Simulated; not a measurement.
BNH4 and related structures: several calculations on one system

**1. Relaxation**

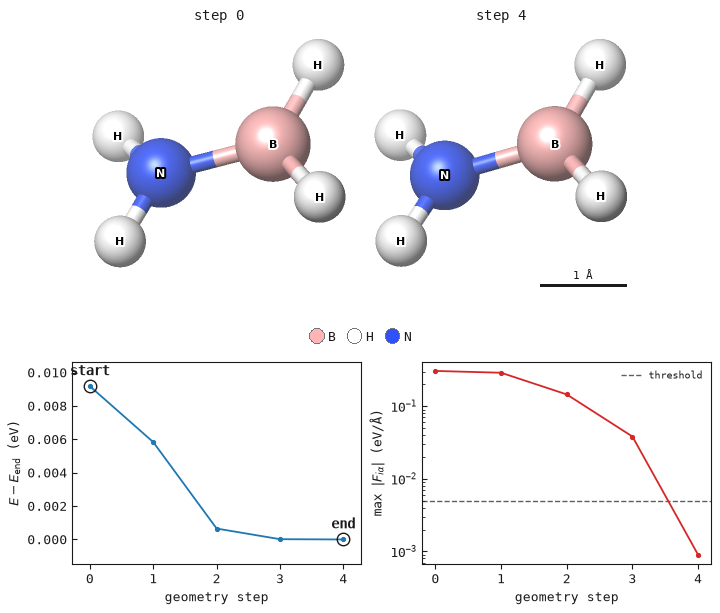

First and last geometry of a relaxation of BNH$_{4}$, with the history of the run. A ball-and-stick model, seen from a free direction.

It is one of the separated products of a reaction.

All numbers below come from RKS PBE0-D4/def2-TZVP. (force threshold 0.005 eV/Å; at most 200 steps)

**Read the history and describe the run.**

It converged. The N atom moves most after the best rigid fit: 0.043 Å. Largest moves by element: N 0.043 Å, H 0.024 Å, B 0.004 Å. Some distances before and after: B–N 1.389 → 1.385 Å. After 4 geometry steps the energy has fallen by 0.009 eV. Largest force component: 0.31 eV/Å at the start, 0.0009 eV/Å at the end.

**2. Relaxation**

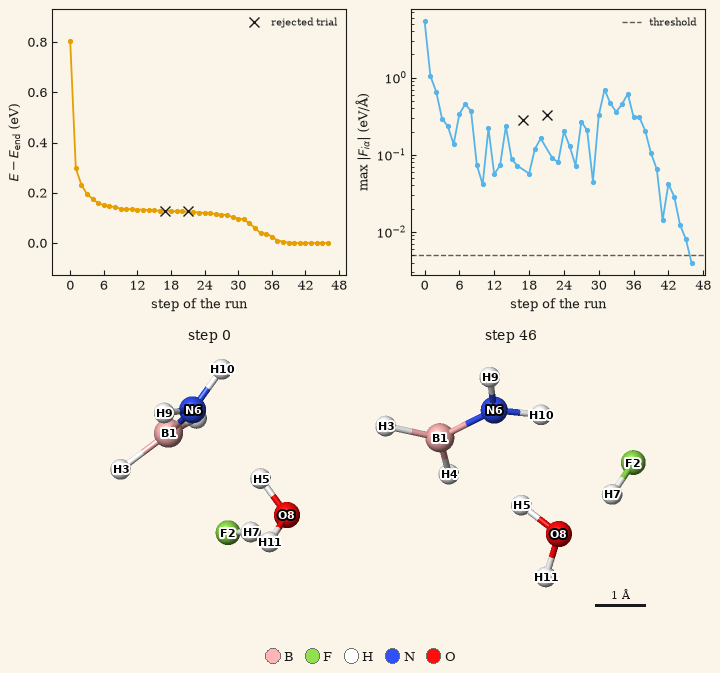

First and last geometry of a relaxation of BNH$_{7}$OF (started from a transition state, displaced along its imaginary mode), with the history of the run. A ball-and-stick model, seen from a free direction.

These are results of RKS PBE0-D4/def2-TZVP, not measurements. Settings: force threshold 0.005 eV/Å; at most 200 steps.

**What do the curves and the structures tell?**

It converged. The energy falls by 0.804 eV in 44 accepted moves (46 points after the start). Largest force component: 5.4 eV/Å at the start, 0.0039 eV/Å at the end. The line search rejected the trial steps at points 17, 21 of the run, counted from 0. F2 moves most after the best rigid fit: 2.67 Å. Largest moves by element: F 2.67 Å, H 1.58 Å, O 0.70 Å, B 0.65 Å, N 0.34 Å. Near-neighbour distances that change, for instance: F2–H7 0.846 → 0.953 Å, H5–O8 0.912 → 0.969 Å, N6–H9 1.052 → 1.007 Å, O8–H11 0.935 → 0.961 Å. Among the angles between lasting bonds that change: B1–N6–H10 120.3° → 123.6°, H9–N6–H10 110.6° → 113.2°.

```
step  E − E(0), eV  largest force component, eV/Å      note
   0        0.0000                         5.4361          
   1       -0.5070                         1.0498          
   2       -0.5720                         0.6570          
   3       -0.6093                         0.2945          
   4       -0.6282                         0.2342          
   5       -0.6452                         0.1378          
   6       -0.6527                         0.3372          
   7       -0.6571                         0.4553          
   8       -0.6609                         0.3690          
   9       -0.6673                         0.0735          
  10       -0.6688                         0.0413          
  12       -0.6705                         0.0559          
  14       -0.6724                         0.2333          
  16       -0.6751                         0.0720          
  18       -0.6767                         0.0570          
  19       -0.6779                         0.1188          
  21       -0.6762                         0.3300  rejected
  23       -0.6824                         0.0800          
  25       -0.6854                         0.1280          
  27       -0.6907                         0.2698          
  29       -0.7005                         0.0448          
  31       -0.7098                         0.7001          
  33       -0.7439                         0.3598          
  35       -0.7663                         0.6157          
  37       -0.7939                         0.3055          
  38       -0.7981                         0.2050          
  40       -0.8032                         0.0649          
  42       -0.8037                         0.0418          
  44       -0.8038                         0.0123          
  46       -0.8038                         0.0039
```

**3. Reaction**

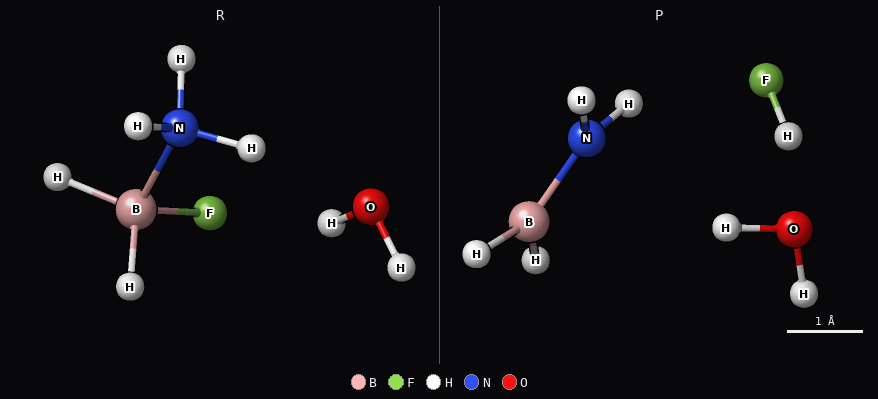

Reactant (R) and product (P) of one elementary step of BNH$_{7}$OF. The picture is a ball-and-stick view, seen from a free direction.

Stationary points at PBE0-D4/def2-TZVP, single-point energies with CCSD(T)/CBS, wB97X-V, BLYP-D4 (def2-TZVPP where no basis is named). The energies are electronic, without zero-point or thermal terms, and both ends are the minima reached downhill from the saddle, with any fragments still in contact. CCSD(T)/CBS stands for a frozen-core estimate: MP2 correlation extrapolated from def2-TZVPP and def2-QZVPP, CCSD(T) minus MP2 from the smaller set.

What is the transition state like, and how high is the barrier?

Answer. Counted by bonded pieces, R holds BH₅NF + H₂O and P holds BH₄N + HF + H₂O. From R over the saddle to P, bonds form: F–H (1.85 → 1.03 → 0.95 Å), H–O (1.91 → 1.02 → 0.97 Å). Bonds break: B–F (1.42 → 1.80 → 3.96 Å), H–N (1.03 → 1.67 → 2.24 Å), H–O (0.97 → 1.35 → 1.61 Å). The saddle has one imaginary mode, 223i cm⁻¹. With CCSD(T)/CBS the barrier is 29.1 kcal/mol from R and 10.9 kcal/mol from P, and P lies 18.2 kcal/mol above R. By Pauling bond orders of the changing bonds the saddle lies closer to P, the higher end, as Hammond's postulate suggests.

```
      level  barrier from R (kcal/mol)  barrier from P (kcal/mol)  P less R (kcal/mol)
CCSD(T)/CBS                       29.1                       10.9                 18.2
    wB97X-V                       28.3                        8.9                 19.3
    BLYP-D4                       25.0                        9.5                 15.5
```

Against CCSD(T)/CBS, wB97X-V comes closest on the barrier from R (−0.8 kcal/mol) and BLYP-D4 misses most (−4.1 kcal/mol).

The saddle point in the same view, with dashed sticks for the bonds that form or break:

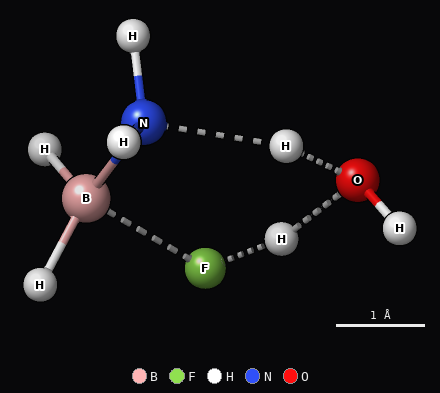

Wall times, where recorded: BLYP-D4/def2-TZVPP (3 runs, 11 atoms), 0.7 to 0.81 s each; PBE0-D4/def2-TZVP relaxation (6 atoms), 1.4 s; wB97X-V/def2-TZVPP (3 runs, 11 atoms), 1.6 to 1.8 s each; PBE0-D4/def2-TZVP vibrational analysis (3 runs, 11 atoms), 33 to 34 s each; PBE0-D4/def2-TZVP (11 atoms), 37 s. They ran on 4 threads of AMD EPYC 9R45. Launch command: `dft run in.yaml --threads 4 --pin off --events-out ev --progress --plain --max-ram 9574MiB`. Each time covers all that its run computed. The hosts were shared, so the times are rough. The program was a development build.
